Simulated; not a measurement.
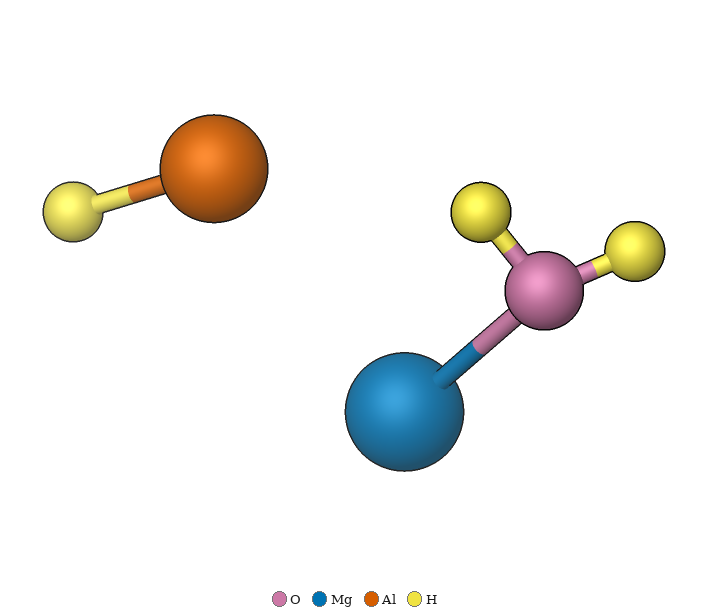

The computed structure is the end point of a PBE-D4/def2-SVP optimisation. No frequency run is at hand to confirm it as a minimum. Properties computed with RKS PBE-D4/def2-SVP.

Question: What is the dipole moment?

Answer: 4.15 D.

The run behind this (6 atoms in its input) took 32 s of wall time on 2 threads of Arm Neoverse V1. The host was shared, so the time is rough. The program was a development build.
